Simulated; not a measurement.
Task: 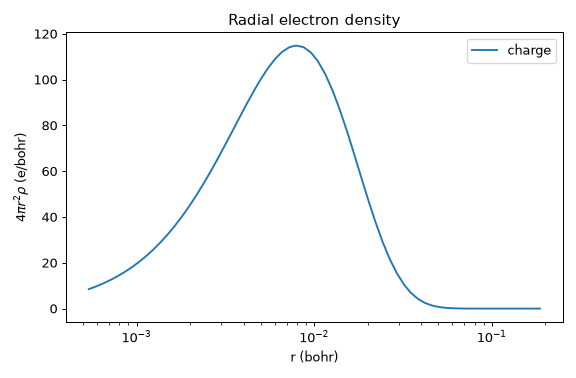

The figure shows the radial density 4 pi r^2 rho of an atom or ion with 2 electrons. All-electron calculation, scalar-relativistic Kohn-Sham, LDA (Slater exchange, VWN5 correlation), spin-polarised, spherical densities, finite nucleus; Fermi nuclear charge, rms radius of each element as measured or else 0.836 A^(1/3) + 0.57 fm. Program: a radial shooting solver on a logarithmic mesh with Libxc functionals. Describe its shells and estimate the nuclear charge.

Result: D(r) has 1 maximum, at r = 0.00798 bohr. The innermost maximum, from 1s, lies near gamma/Z bohr with gamma = sqrt(1 - (Z/c)^2) = 0.734, here 0.0079 bohr (found: 0.00798), and its height grows with Z. The curve was computed for the neptunium ion Np91+ (Z = 93) in [He]; at this resolution the neighbouring elements of the same electron count fit nearly as well.

Run time: the calculation behind this took 0.05 s on one thread (processor not recorded).
